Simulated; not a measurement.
**Be4P2O (built on the sites of a database entry of Ca4Sb2O): following an unstable mode**

Wanted: the energy along a soft mode of Be4P2O (built on the sites of a database entry of Ca4Sb2O) and the structure at the end.

Program: an electronic-structure code. Level of theory: DFT PBEsol, scalar-relativistic, plane waves, PAW. Results are calculated unless marked as measured.

The structure was built from a prototype and need not be the compound's stable phase.

### Step 1. Starting point

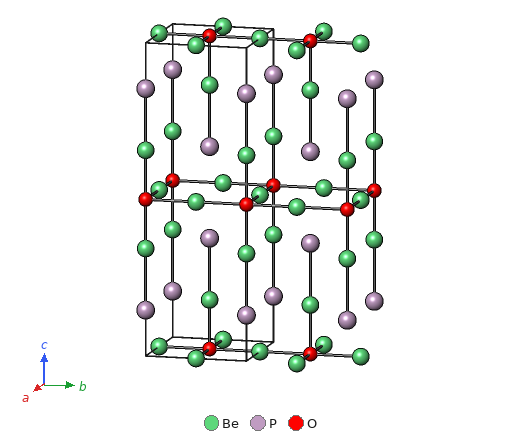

Start, viewed slightly off an axis; beryllium green, phosphorus pink, oxygen red. 1×2×1 cells are drawn. This picture shows the conventional cell, with its axes. Some periodic images of atoms are drawn too.

### Step 2. Linear response at the zone centre

The cell comes from relaxations at this level that are not shown. The zone centre is the only wavevector solved here; it holds the modes that light can see, as far as symmetry allows. No field response is asked, since the mesh shows no gap.

Input file input.yaml:

```yaml
crystal:
  lattice:
    - [-1.7913590676, 1.7913590676, 5.4716745197]
    - [1.7913590676, -1.7913590676, 5.4716745197]
    - [1.7913590676, 1.7913590676, -5.4716745197]
  atoms:
    - { symbol: Be, position: [0.5, 0.0, 0.5] }
    - { symbol: Be, position: [0.0, 0.5, 0.5] }
    - { symbol: Be, position: [0.343050778, 0.343050778, 0.0] }
    - { symbol: Be, position: [0.656949222, 0.656949222, 0.0] }
    - { symbol: P, position: [0.1462780517, 0.1462780517, 0.0] }
    - { symbol: P, position: [0.8537219483, 0.8537219483, 0.0] }
    - { symbol: O, position: [0.5, 0.5, 0.0] }
kpoints:
  mp_grid: { grid: [16, 16, 16] }
hamiltonian:
  xc: pbesol
scf:
  occupations: { method: methfessel_paxton, width: 0.2 }
output:
  eigenvalues: true
phonons:
  method: dfpt
```

Started as:

```
$ dft run input.yaml --threads 8 --pin off --max-ram 14336MiB --backend cpu --events-out ev --progress --plain --runs-dir out
```

Numbers of over 12 decimals in the logs are rounded to 6 here.

Log:

```text
zone centre: on kpoints.mp_grid the ground state, and the responses unless they are solved on pairs of k-points, stand on 621 of the mesh's 4096 k-points, reduced under 4 symmetry operations, with k and −k counted as one. Each operation leaves every solved displacement unchanged or reverses it
Engine: dft, x86_64-unknown-linux-gnu
Pseudopotentials: kind: paw
Pseudopotential: Be, paw, valence charge 2, recommended cutoff 420 eV (normal), Be.paw
Pseudopotential: P, paw, valence charge 5, recommended cutoff 420 eV (normal), P.paw
Pseudopotential: O, paw, valence charge 6, recommended cutoff 420 eV (normal), O.paw
Functional definition: PBEsol
  exchange = pbesol_x
  correlation = pbesol_c
Crystal: 7 atoms, lattice volume = 70.234 Å³
Basis set: ecut = 420 eV, 1355 PW (Γ), exchange–correlation on 90×90×90 points (8 copies of the dense FFT grid, shifted against one another)
Bands: 19, of which v1, the nominal top of the filled ones, is band 12 counted from 1 (11 counted from 0)
Symmetry: 16 space group operations
k-points: 621 of 4096 (irreducible under 4 space group operations, time reversal used)
Non-local potential: Be, projectors of the file, l = 0: 2, l = 1: 2, l = 2: 1
Non-local potential: P, projectors of the file, l = 0: 2, l = 1: 2, l = 2: 2
Non-local potential: O, projectors of the file, l = 0: 2, l = 1: 2, l = 2: 1
PAW form: soft (Blöchl's): semilocal exchange-correlation on the pseudo side does not see the compensation charge
PAW frozen core: Be, regenerated for the run's functional, and the local potential with it (the file was generated under x = pbe(κ = 0.804, μ = 0.219515), c = pbe(β = 0.066725))
PAW frozen core: P, regenerated for the run's functional, and the local potential with it (the file was generated under x = pbe(κ = 0.804, μ = 0.219515), c = pbe(β = 0.066725))
PAW frozen core: O, regenerated for the run's functional, and the local potential with it (the file was generated under x = pbe(κ = 0.804, μ = 0.219515), c = pbe(β = 0.066725))
PAW one-centre angular grid: Be, 110 points (default); XC on 64 Gauss nodes
PAW one-centre angular grid: P, 110 points (default); XC on 64 Gauss nodes
PAW one-centre angular grid: O, 110 points (default); XC on 64 Gauss nodes
Initial density: superposition of atomic densities (neutral atoms: chi_scale 0, normalization atom), corrected by the library's trained network
Initial wavefunctions: pseudopotential atomic-orbital guess
Functional: x = pbesol(κ = 0.804, μ = 0.123457), c = pbesol(β = 0.046)
SCF iter   1: F=—  HF=-2403.562745 eV  |F-HF|=—  |Δ(HF+E_count)|=         —  Δρ=9.95e-3  dr2=6.53e-2  ethr=1.77e-3  ⟨swp⟩=5.8  Hψ=66086  notcnv=0
preconditioner: auto → Kerker (q_TF=auto, 2.281 Å⁻¹)  [metal: Δε(μ)=0.064 eV  Ē_g=10.103 eV  σ=0.200 eV  W_gap=0.26  n_scr=10 (ndim 8)  ℏωp=20.8 eV  f_vac=0.000  D(μ)=0.05/eV (n_scr^D=0)]
SCF iter   2: F=—  HF=-2403.546091 eV  |F-HF|=—  |Δ(HF+E_count)|=   1.67e-2  S|Δr|=    0.00e0  Δρ=2.57e-3  dr2=7.94e-3  ethr=2.72e-4  ⟨swp⟩=2.7  Hψ=23673  notcnv=0
SCF iter   3: F=—  HF=-2403.544969 eV  |F-HF|=—  |Δ(HF+E_count)|=   1.12e-3  S|Δr|=    0.00e0  Δρ=1.36e-3  dr2=2.31e-3  ethr=3.31e-5  ⟨swp⟩=1.0  Hψ=10662  notcnv=0
SCF iter   4: F=—  HF=-2403.544539 eV  |F-HF|=—  |Δ(HF+E_count)|=   4.30e-4  S|Δr|=    0.00e0  Δρ=1.47e-4  dr2=1.09e-5  ethr=9.64e-6  ⟨swp⟩=2.1  Hψ=13738  notcnv=0
SCF iter   5: F=—  HF=-2403.544539 eV  |F-HF|=—  |Δ(HF+E_count)|=   5.08e-7  S|Δr|=    0.00e0  Δρ=2.48e-5  dr2=8.82e-7  ethr=4.52e-8  ⟨swp⟩=2.2  Hψ=16981  notcnv=0
SCF iter   6: F=—  HF=-2403.544520 eV  |F-HF|=—  |Δ(HF+E_count)|=   1.92e-5  S|Δr|=    0.00e0  Δρ=5.02e-6  dr2=3.46e-8  ethr=3.67e-9  ⟨swp⟩=2.3  Hψ=14733  notcnv=0
SCF iter   7: F=—  HF=-2403.544520 eV  |F-HF|=—  |Δ(HF+E_count)|=   6.92e-9  S|Δr|=    0.00e0  Δρ=1.33e-6  dr2=2.15e-9  ethr=1.44e-10  ⟨swp⟩=2.7  Hψ=17929  notcnv=0
SCF iter   8: F=—  HF=-2403.544520 eV  |F-HF|=—  |Δ(HF+E_count)|=  4.46e-10  S|Δr|=    0.00e0  Δρ=2.80e-7  dr2=6.39e-11  ethr=8.95e-12  ⟨swp⟩=2.6  Hψ=17018  notcnv=0
SCF iter   9: F=-2403.544520 eV  HF=-2403.544520 eV  |F-HF|=2.27e-12  |Δ(HF+E_count)|=  9.55e-12  S|Δr|=    0.00e0  Δρ=5.13e-8  dr2=3.38e-12  ethr=1.00e-12  ⟨swp⟩=9.9  Hψ=62923  notcnv=0
SCF 1 converged in 9 iterations: F = -2403.544520 eV  dr2 = 3.38e-12
  greatest PAW one-centre occupation: 0.865 electrons in one spin orbital (limit 2), on the O atom at site 6 (counted from 0), in its partial waves of l = 0
DFPT response loops at Γ: preconditioner auto → Kerker (q_TF=auto, 2.281 Å⁻¹) (partly filled bands, converged f_vac=0.000); β = 1.00, the filter's whole step (`scf.mixing.beta` (0.50) is not read by the response loops under this deck's `scf.mixing.preconditioner`; to damp them name `kerker` or `kerker_dos`, under which they read `scf.mixing.beta`, and type it under 1.00, their step now; both keys bind the ground state too); Broyden in place of MSR1
SCF converged after 9 iterations
Stability not checked: this state was not tested for a lower state beside it, because cold or Methfessel-Paxton smearing, or corrected tetrahedra, fill the levels in a way that the test cannot read (fill_not_monotonic; see scf.lower_state_search)
Free energy (F): -2403.544520 eV
Harris-Foulkes:  -2403.544520 eV  (|F-HF|=2.27e-12)
Internal energy: -2403.544966 eV  (E = F + TS)
E sigma→0 (E₀):  -2403.544632 eV
Entropy (-TS):   0.000445 eV (0.064 meV/atom)
Fermi energy:    9.649881 eV
Step filling:    the computed levels leave a gap of 0.0010 eV = 0.0 smearing widths at the electron count; against every level under it full and every level over it empty, smearing changes F+E_penalty+E_count by +0.127 meV and its σ→0 estimate by +0.016 meV
--- Per-component energies (eV) ---
  E_band       = 42.221347
  E_kinetic    = 401.310451
  E_local      = -555.503683  (includes V_loc(G=0)·N_el)
  E_nonlocal   = 133.071311
  E_hartree    = 210.349769
  E_xc         = -275.312872
  E_vxc        = -300.956852  (∫ρ·V_xc dr)
  E_paw        = -1489.384309  (= ΣΔE_a)
  E_vpaw       = -56.401919  (= ΣTr[D̂ρ^β])
  E_aug_tail   = 0.002518  (compensation charges beyond the density's cutoff)
  E_ewald      = -828.243755
  E_core_change = 0.165605  (= ΣΔE_core)
  E_smearing   = 0.000445  (= −TS)
  E_closure    = 0.000000  (closes the sum)
  Σ components = -2403.544520   (vs F -2403.544520, Δ=0.00e0)
--- Band table (eV; the first three rows and the last of 621) ---
  k-point 0: bands = [... 8 lower, 6.5975, 8.0636, 8.4264, 8.4264, 10.6814, 11.1035, 12.8155, 13.2193, ... 3 higher]
  k-point 1: bands = [... 8 lower, 6.5366, 8.0846, 8.2431, 8.2675, 11.1282, 11.4393, 13.0147, 13.2512, ... 3 higher]
  k-point 2: bands = [... 8 lower, 6.3542, 7.2783, 7.8733, 8.8053, 12.1477, 12.2571, 13.2315, 13.2478, ... 3 higher]
  k-point 620: bands = [... 8 lower, 6.9889, 6.9889, 8.5431, 8.5431, 9.6091, 10.3408, 11.6627, 12.6729, ... 3 higher]
--- Phonons (Γ-DFPT): 9 representative perturbations + reference, on 621 of 4096 k-points (Σ response iterations 28) ---
  k mesh reduced under 4 symmetry operations, with k and −k counted as one. Each operation leaves every solved displacement unchanged or reverses it
  ASR residual: 1.374e-5 → 0.000e0 eV/Å²; symmetrization residual: 9.908e-7 eV/Å²
  ASR residual per site (eV/Å²): 1.37e-5 1.37e-5 8.52e-6 8.52e-6 1.56e-6 1.56e-6 1.03e-5
  Γ frequencies (cm⁻¹): -338.04 -338.04 -267.97 -267.97 0.00 0.00 0.00 143.47 160.62 160.62 239.61 239.61 351.16 351.16 361.00 373.03 430.85 430.85 483.98 601.64 613.99
  non-analytic LO–TO correction: not included (Born effective charges unavailable; polar crystals: no LO–TO splitting at Γ)
```

It took 4.7 min on 8 threads of Intel Xeon Platinum 8259CL at 2.50GHz (Skylake/Cascade Lake), shared host; peak memory 3.3 GiB.

In the SCF lines HF is the Harris–Foulkes energy and dr2 the Hartree energy of the density residual, in eV; the loop may stop once dr2 is under the threshold and the program's other checks hold. Hψ counts applications of the Hamiltonian.

Numbers from this step:

| Item | Value |
| --- | --- |
| volume per atom | 10.03 Å³ |
| gap on the k-mesh | 0 eV |
| sum-rule residual before enforcement | 1.37e-5 eV/Å² |
| point group | 4/mmm |
| highest optical mode at the zone centre (no LO-TO term) | 614.0 cm⁻¹ |
| lowest optical zone-centre mode | -338.0 cm⁻¹ |

Patterns of degenerate modes are one choice out of their space. Modes at Γ, with each element's share of the kinetic energy (negative means imaginary):

| mode | frequency (cm⁻¹) | symmetry | Be % | P % | O % |
| --- | --- | --- | --- | --- | --- |
| 1 | -338.0 | Eu | 85 | 9 | 6 |
| 2 | -338.0 | Eu | 85 | 9 | 6 |
| 3 | -268.0 | Eg | 100 | 0 | 0 |
| 4 | -268.0 | Eg | 100 | 0 | 0 |
| 5 | 0.0 | acoustic | 32 | 54 | 14 |
| 6 | 0.0 | acoustic | 32 | 54 | 14 |
| 7 | 0.0 | acoustic | 32 | 54 | 14 |
| 8 | 143.5 | B2u | 100 | 0 | 0 |
| 9 | 160.6 | Eu | 84 | 10 | 7 |
| 10 | 160.6 | Eu | 84 | 10 | 7 |
| 11 | 239.6 | Eg | 0 | 100 | 0 |
| 12 | 239.6 | Eg | 0 | 100 | 0 |
| 13 | 351.2 | Eu | 20 | 25 | 55 |
| 14 | 351.2 | Eu | 20 | 25 | 55 |
| 15 | 361.0 | A1g | 9 | 91 | 0 |
| 16 | 373.0 | A2u | 47 | 39 | 14 |
| 17 | 430.9 | Eu | 79 | 2 | 18 |
| 18 | 430.9 | Eu | 79 | 2 | 18 |
| 19 | 484.0 | A2u | 45 | 3 | 51 |
| 20 | 601.6 | A1g | 91 | 9 | 0 |
| 21 | 614.0 | A2u | 76 | 3 | 21 |

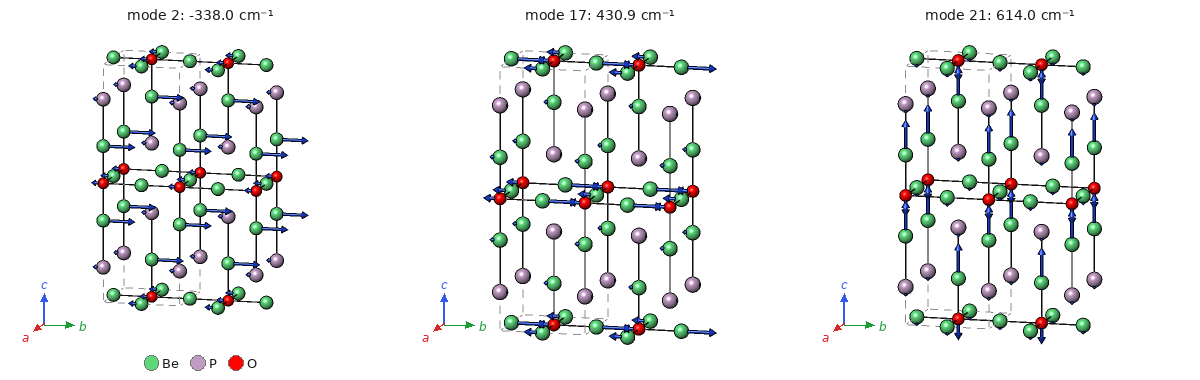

Displacement patterns of modes 2, 17 and 21 at Γ; arrows are exaggerated. 1×2×1 conventional cells are drawn. Some periodic images of atoms are drawn too.

Before it was imposed, the acoustic sum rule was missed by 1.4e-5 eV/Å². Small misses are needed for a sound result but don't prove that mesh and cutoff are converged. The lowest optical mode is imaginary, 338.0i cm⁻¹, so the energy falls along it.

### Step 3. The mode frozen in, largest atomic shift 0 Å

The mode followed lies at Γ with frequency 338.0i cm⁻¹ and is 2-fold degenerate, the softest among the wavevectors solved. At small amplitude the distorted cell has space group no. 8 by a symmetry search on the positions. The undistorted cell that holds it gives the zero of energy on the same k mesh.

input.yaml: that of step 2 with these lines changed.

```diff
@@ -20,4 +20,4 @@
 output:
+  forces: true
+  stress: true
   eigenvalues: true
-phonons:
-  method: dfpt
```

Log:

```text
[...]
k-point 0: bands = [... 8 lower, 6.5975, 8.0636, 8.4264, 8.4264, 10.6814, 11.1035, 12.8154, 13.2193, ... 3 higher]
  k-point 1: bands = [... 8 lower, 6.5366, 8.0846, 8.2431, 8.2675, 11.1282, 11.4392, 13.0147, 13.2512, ... 3 higher]
  k-point 2: bands = [... 8 lower, 6.3542, 7.2783, 7.8732, 8.8054, 12.1477, 12.2571, 13.2314, 13.2478, ... 3 higher]
  k-point 348: bands = [... 8 lower, 6.9889, 6.9889, 8.5431, 8.5431, 9.6091, 10.3408, 11.6627, 12.6729, ... 3 higher]
[key lines of the parts left out:]
SCF converged after 6 iterations
Free energy (F): -2403.544520 eV
Fermi energy:    9.649891 eV
P = ⅓ Tr σ = 0.0032 GPa (0.032 kbar)
```

Wall time 6 s (8 threads); peak memory 0.75 GiB; 42 s of CPU time.

Numbers from this step:

```
pressure                         : 0.003206 GPa
energy from the undistorted cell : 0 meV/atom
```

The run ends at a pressure of 0.00 GPa, with forces up to 4.6e-4 eV/Å.

### Step 4. The mode frozen in, largest atomic shift 0.32 Å

The atoms are moved along the unstable eigenvector, the largest shift by 0.32 Å, with the cell fixed.

input.yaml, the sections that differ from step 3:

```yaml
crystal:
  lattice:
    - [-1.7913590676, 1.7913590676, 5.4716745197]
    - [1.7913590676, -1.7913590676, 5.4716745197]
    - [1.7913590676, 1.7913590676, -5.4716745197]
  atoms:
    - { symbol: Be, position: [0.4857422775, 0.00441554, 0.4901578176] }
    - { symbol: Be, position: [0.0027975409, 0.4774961129, 0.4802936538] }
    - { symbol: Be, position: [0.3908529654, 0.4185000673, 0.1232514767] }
    - { symbol: Be, position: [0.7047514094, 0.7323985112, 0.1232514767] }
    - { symbol: P, position: [0.1375189469, 0.1324529891, -0.0225841673] }
    - { symbol: P, position: [0.8449628435, 0.8398968858, -0.0225841673] }
    - { symbol: O, position: [0.4865167809, 0.4787185617, -0.0347646574] }
# kpoints, hamiltonian, scf, output: as in step 3
```

Log:

```text
[...]
Crystal: 7 atoms, lattice volume = 70.234 Å³
Basis set: ecut = 420 eV, 1355 PW (Γ), FFT grids on a1+a3, a2+a3, a3, exchange–correlation on 48×48×90 points (8 copies of the dense FFT grid, shifted against one another)
Bands: 19, of which v1, the nominal top of the filled ones, is band 12 counted from 1 (11 counted from 0)
Symmetry: 2 space group operations
[...]
k-point 0: bands = [... 8 lower, 6.8076, 8.0588, 8.2928, 8.4580, 10.2574, 10.5981, 12.9341, 13.1471, ... 3 higher]
  k-point 1: bands = [... 8 lower, 6.5633, 7.7343, 8.2337, 8.4140, 10.7532, 10.9690, 13.0529, 13.2014, ... 3 higher]
  k-point 2: bands = [... 8 lower, 6.3842, 6.9469, 7.8164, 8.7566, 11.8166, 11.8468, 12.9753, 13.3376, ... 3 higher]
  k-point 1097: bands = [... 8 lower, 6.7311, 7.0892, 8.2560, 8.6905, 9.6287, 9.8493, 11.2292, 12.6347, ... 3 higher]
[key lines of the parts left out:]
SCF converged after 6 iterations
Free energy (F): -2403.791765 eV
Fermi energy:    9.623731 eV
P = ⅓ Tr σ = 1.3153 GPa (13.153 kbar)
```

Run time: 25 s. Hardware: 8 threads; peak memory 1.6 GiB; 3.1 min of CPU time.

This step gave:

| Property | Result |
| --- | --- |
| pressure | 1.315 GPa |
| gap on the k-mesh | 0.04906 eV |
| energy from the undistorted cell | -35.32 meV/atom |

The energy, extrapolated to zero smearing, is -35.32 meV/atom against the undistorted cell.

The run ends at a pressure of 1.32 GPa, with forces up to 0.33 eV/Å.

### Step 5. Energy along the mode, all amplitudes (two of the runs are shown above)

An imaginary frequency means negative curvature, so the energy should fall and then rise again as anharmonic terms take over.

Numbers from this step:

```
depth at the lowest point sampled  : 35.32 meV/atom
largest atomic shift at that point : 0.32 Å
```

The energy from the parent by largest atomic shift:

```
largest atomic shift (Å)  energy from the parent (meV/atom)
                   0.000                                  0
                   0.040                              -1.06
                   0.080                              -4.12
                   0.140                              -11.7
                   0.220                              -24.4
                   0.320                              -35.3
                   0.450                              -17.8
                   0.600                               96.5
```

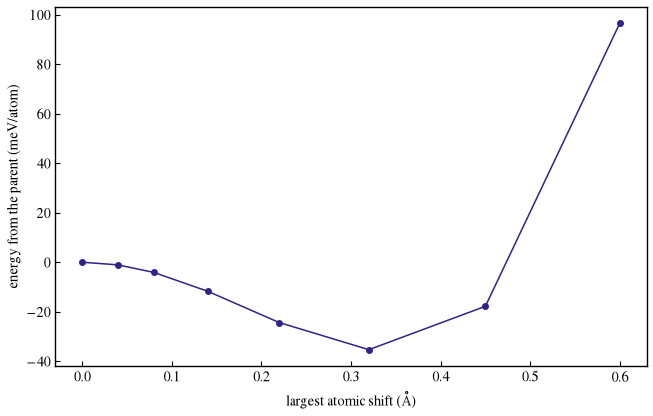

Energy from the parent, plotted against largest atomic shift.

Displacement at unit largest shift by atom:

| atom | x (Å) | y (Å) | z (Å) | size |
| --- | --- | --- | --- | --- |
| Be1 | 0.05 | -0.16 | 0.00 | 0.17 |
| Be2 | -0.25 | 0.03 | 0.00 | 0.25 |
| Be3 | 0.84 | 0.54 | 0.00 | 1.00 |
| Be4 | 0.84 | 0.54 | 0.00 | 1.00 |
| P5 | -0.15 | -0.10 | 0.00 | 0.18 |
| P6 | -0.15 | -0.10 | 0.00 | 0.18 |
| O7 | -0.24 | -0.15 | 0.00 | 0.28 |

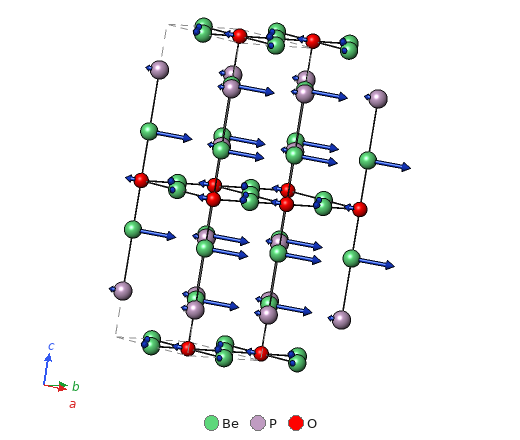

Displacement at unit largest shift as arrows, the longest 1.00 Å. 1×2×1 conventional cells are drawn. Some periodic images of atoms are drawn too.

The lowest of the steps tried is at 0.32 Å, 35.3 meV/atom below the parent; the bottom of the well need not coincide with a step.

[end of part 1 of 3]

[Logs are printed without paths, hosts, clocks, repeated set-up lines and the standing remarks that a program may print on its own settings, such as how far it seeks lower states.]

[Hosts, paths, dates, database ids (printed as entryN), source tags and the programs' standing remarks are cut or masked in the printed files.]
